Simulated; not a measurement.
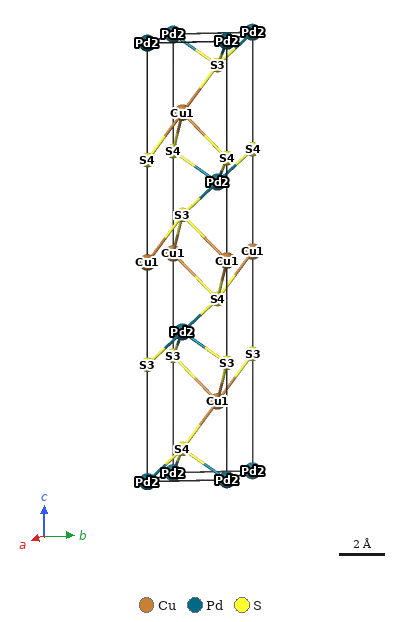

The input geometry (ball-and-stick view of the cell 3 times as large as that of the calculation, set on its symmetry axes, seen slightly off an axis; atoms are numbered from 1 in the order of the input). An atom can appear more than once, as a periodic image.

Run report: CuPdS₂, single-point calculation (part 1 of 3)

- system: CuPdS₂ (R-3m, 4 atoms in the cell)
- method: DFT LDA+U+J, non-collinear, scalar-relativistic, plane waves, PAW, U = 2 eV, J = 0.7 eV on Cu atom 1 d; U = 2 eV, J = 0.7 eV on Pd atom 2 d

The structure was built on a prototype by a generator; it need not be a known phase. It belongs to a series of runs on one base structure; here: canted directions free. Figures and captions count atoms from 1; the log counts them from 0 in places.

## The input
```yaml
crystal:
  lattice:
    - [1.81807353, 1.04966524, 6.60030067]
    - [-1.81807353, 1.04966524, 6.60030067]
    - [0.0, -2.09933048, 6.60030067]
  atoms:
    - { symbol: Cu, position: [0.5, 0.5, 0.5], spin: 1.0, spin_axis: [0.0, 0.0, 1.0] }
    - { symbol: Pd, position: [0.0, 0.0, 0.0], spin: 2.0, spin_axis: [0.866025, 0.0, 0.5] }
    - { symbol: S, position: [0.2667, 0.2667, 0.2667] }
    - { symbol: S, position: [0.7333, 0.7333, 0.7333] }
basis:
  ecutwfc: 420
  ecutrho_ratio: 4
kpoints:
  mp_grid: { grid: [6, 6, 6] }
hamiltonian:
  xc: lda
  hubbard:
    sites:
      - { site: 0, l: d, u: 2.0, j: 0.7, starting_ns: [{ occupation_matrix: s0 }] }
      - { site: 1, l: d, u: 2.0, j: 0.7, starting_ns: [{ occupation_matrix: s1 }] }
    occupation_matrices:
      s0:
        spinor_matrix:
          - [[0.97, 0.0], [0.0, 0.0], [0.0, 0.0], [0.0, 0.0], [0.0, 0.0], [0.0, 0.0], [0.0, 0.0], [0.0, 0.0], [0.0, 0.0], [0.0, 0.0]]
          - [[0.0, 0.0], [0.97, 0.0], [0.0, 0.0], [0.0, 0.0], [0.0, 0.0], [0.0, 0.0], [0.0, 0.0], [0.0, 0.0], [0.0, 0.0], [0.0, 0.0]]
          - [[0.0, 0.0], [0.0, 0.0], [0.97, 0.0], [0.0, 0.0], [0.0, 0.0], [0.0, 0.0], [0.0, 0.0], [0.0, 0.0], [0.0, 0.0], [0.0, 0.0]]
          - [[0.0, 0.0], [0.0, 0.0], [0.0, 0.0], [0.97, 0.0], [0.0, 0.0], [0.0, 0.0], [0.0, 0.0], [0.0, 0.0], [0.0, 0.0], [0.0, 0.0]]
          - [[0.0, 0.0], [0.0, 0.0], [0.0, 0.0], [0.0, 0.0], [0.97, 0.0], [0.0, 0.0], [0.0, 0.0], [0.0, 0.0], [0.0, 0.0], [0.0, 0.0]]
          - [[0.0, 0.0], [0.0, 0.0], [0.0, 0.0], [0.0, 0.0], [0.0, 0.0], [0.97, 0.0], [0.0, 0.0], [0.0, 0.0], [0.0, 0.0], [0.0, 0.0]]
          - [[0.0, 0.0], [0.0, 0.0], [0.0, 0.0], [0.0, 0.0], [0.0, 0.0], [0.0, 0.0], [0.19396, 0.0], [0.0, 0.0], [0.0, 0.0], [0.36742, 0.0]]
          - [[0.0, 0.0], [0.0, 0.0], [0.0, 0.0], [0.0, 0.0], [0.0, 0.0], [0.0, 0.0], [0.0, 0.0], [0.97, 0.0], [0.0, 0.0], [0.0, 0.0]]
          - [[0.0, 0.0], [0.0, 0.0], [0.0, 0.0], [0.0, 0.0], [0.0, 0.0], [0.0, 0.0], [0.0, 0.0], [0.0, 0.0], [0.97, 0.0], [0.0, 0.0]]
          - [[0.0, 0.0], [0.0, 0.0], [0.0, 0.0], [0.0, 0.0], [0.0, 0.0], [0.0, 0.0], [0.36742, 0.0], [0.0, 0.0], [0.0, 0.0], [0.79604, 0.0]]
      s1:
        spinor_matrix:
          - [[0.97, 0.0], [0.0, 0.0], [0.0, 0.0], [0.0, 0.0], [0.0, 0.0], [0.0, 0.0], [0.0, 0.0], [0.0, 0.0], [0.0, 0.0], [0.0, 0.0]]
          - [[0.0, 0.0], [0.81509, 0.0], [0.0, 0.0], [0.0, 0.0], [0.11311, 0.0], [0.0, 0.0], [0.2683, 0.0], [0.0, 0.0], [0.0, 0.0], [-0.19592, 0.0]]
          - [[0.0, 0.0], [0.0, 0.0], [0.81509, 0.0], [0.11311, 0.0], [0.0, 0.0], [0.0, 0.0], [0.0, 0.0], [0.2683, 0.0], [-0.19592, 0.0], [0.0, 0.0]]
          - [[0.0, 0.0], [0.0, 0.0], [0.11311, 0.0], [0.88741, 0.0], [0.0, 0.0], [0.0, 0.0], [0.0, 0.0], [-0.19592, 0.0], [0.14306, 0.0], [0.0, 0.0]]
          - [[0.0, 0.0], [0.11311, 0.0], [0.0, 0.0], [0.0, 0.0], [0.88741, 0.0], [0.0, 0.0], [-0.19592, 0.0], [0.0, 0.0], [0.0, 0.0], [0.14306, 0.0]]
          - [[0.0, 0.0], [0.0, 0.0], [0.0, 0.0], [0.0, 0.0], [0.0, 0.0], [0.97, 0.0], [0.0, 0.0], [0.0, 0.0], [0.0, 0.0], [0.0, 0.0]]
          - [[0.0, 0.0], [0.2683, 0.0], [0.0, 0.0], [0.0, 0.0], [-0.19592, 0.0], [0.0, 0.0], [0.50528, 0.0], [0.0, 0.0], [0.0, 0.0], [0.33934, 0.0]]
          - [[0.0, 0.0], [0.0, 0.0], [0.2683, 0.0], [-0.19592, 0.0], [0.0, 0.0], [0.0, 0.0], [0.0, 0.0], [0.50528, 0.0], [0.33934, 0.0], [0.0, 0.0]]
          - [[0.0, 0.0], [0.0, 0.0], [-0.19592, 0.0], [0.14306, 0.0], [0.0, 0.0], [0.0, 0.0], [0.0, 0.0], [0.33934, 0.0], [0.72222, 0.0], [0.0, 0.0]]
          - [[0.0, 0.0], [-0.19592, 0.0], [0.0, 0.0], [0.0, 0.0], [0.14306, 0.0], [0.0, 0.0], [0.33934, 0.0], [0.0, 0.0], [0.0, 0.0], [0.72222, 0.0]]
    ns_hold: { iters: 8 }
scf:
  occupations: { method: gaussian, width: 0.05 }
  lower_state_search: "off"
  max_iter: 150
output:
  forces: true
  stress: true
  eigenvalues: true
  populations: true
  hubbard: { sites: [{ site: 0, l: d }, { site: 1, l: d }] }
  write_density: true
  write_potential: true
  elf: true
  volumetric_format: npy
magnetization:
  noncollinear: true
  spin_orbit: false
```

Launched with:
```bash
dft run input.yaml --threads 2 --pin off --max-ram 3072MiB --backend cpu --events-out ev --progress --plain --runs-dir out
```

## Output
```
basis.fft_grid_basis auto: the FFT boxes are laid along the combinations [[1, -1, 0], [0, 1, 0], [0, -1, 1]] of the cell's own vectors, 3.636, 6.926 and 3.636 Å long. The dense box has 25×48×25 points. Along the cell's own vectors, as sized, it would have 48×48×48, 3.69 times as many. basis.fft_grid_basis: typed keeps the cell's own vectors: state it where this run's energies or levels are differenced outside the engine with another run's, or held beside a run that keeps those vectors. Those combinations have planes normal to reciprocal vector 3, as the cell's own vectors have. Each planar average written beside output.write_density, output.write_potential has a row for each plane of the box: 25. The volumetric files lie along those combinations, not along the cell's own vectors: a cube or XSF file states them, and fields.json those of NumPy files.
Cu: projections on atomic orbitals take those of the free atom [Ne] 3s2 3p6 3d10 4s1, of charge +0.00 (hamiltonian.pseudopotentials.projection_atoms); the dataset's partial waves leave at most 2.0e-6 of an orbital's norm unspanned inside its sphere
Pd: projections on atomic orbitals take those of the free atom [Ar 3d10] 4s2 4p6 4d10, of charge +0.00 (hamiltonian.pseudopotentials.projection_atoms); the dataset's partial waves leave at most 1.0e-5 of an orbital's norm unspanned inside its sphere
S: projections on atomic orbitals take those of the free atom [Ne] 3s2 3p4, of charge +0.00 (hamiltonian.pseudopotentials.projection_atoms); the dataset's partial waves leave at most 1.6e-7 of an orbital's norm unspanned inside its sphere
Engine: dft, aarch64-unknown-linux-gnu
Pseudopotentials: kind: paw
Pseudopotential: Cu, paw, valence charge 19, recommended cutoff 420 eV (normal), Cu.paw
Pseudopotential: Pd, paw, valence charge 18, recommended cutoff 420 eV (normal), Pd.paw
Pseudopotential: S, paw, valence charge 6, recommended cutoff 420 eV (normal), S.paw
Functional definition: SPW92
  exchange = slater_x
  correlation = pw_c
Crystal: 4 atoms, lattice volume = 75.575 Å³
Basis set: ecut = 420 eV, 1457 PW (Γ), FFT grids on a1−a2, a2, −a2+a3
Bands: 60, of which v1, the nominal top of the filled ones, is band 49 counted from 1 (48 counted from 0)
Symmetry: 2 space group operations
Magnetic group: BNS 2.4 (UNI 4), of the structure as read, at distance tolerance 4.2e-5 Å
k-points: 112 of 216
Non-local potential: Cu, projectors of the file, l = 0: 3, l = 1: 2, l = 2: 3, l = 3: 1
Non-local potential: Pd, projectors of the file, l = 0: 2, l = 1: 2, l = 2: 2, l = 3: 1
Non-local potential: S, projectors of the file, l = 0: 2, l = 1: 2, l = 2: 2
PAW form: soft (Blöchl's): semilocal exchange-correlation on the pseudo side does not see the compensation charge
PAW frozen core: Cu, regenerated for the run's functional, and the local potential with it (the file was generated under x = pbe(κ = 0.804, μ = 0.2195149727645171), c = pbe(β = 0.06672455060314922))
PAW frozen core: Pd, regenerated for the run's functional, and the local potential with it (the file was generated under x = pbe(κ = 0.804, μ = 0.2195149727645171), c = pbe(β = 0.06672455060314922))
PAW frozen core: S, regenerated for the run's functional, and the local potential with it (the file was generated under x = pbe(κ = 0.804, μ = 0.2195149727645171), c = pbe(β = 0.06672455060314922))
PAW one-centre angular grid: Cu, 590 points (default); XC on 64 Gauss nodes
PAW one-centre angular grid: Pd, 590 points (default); XC on 64 Gauss nodes
PAW one-centre angular grid: S, 110 points (default); XC on 64 Gauss nodes
Initial density: superposition of atomic densities (chi_scale 0.1, normalization cell, long waves kept (reshape's long-wave potential 0.27 eV rms))
Starting moments: Σ|m| = 3 μB on 2 of 4 sites
Initial wavefunctions: pseudopotential atomic-orbital guess
Functional: x = slater, c = lda
```

The run behind this (4 atoms in its input) took 4.9 min of wall time on 2 threads of Arm Neoverse N1, with a peak memory of 1 GiB. The host was shared, so the time is rough. The program was a development build.
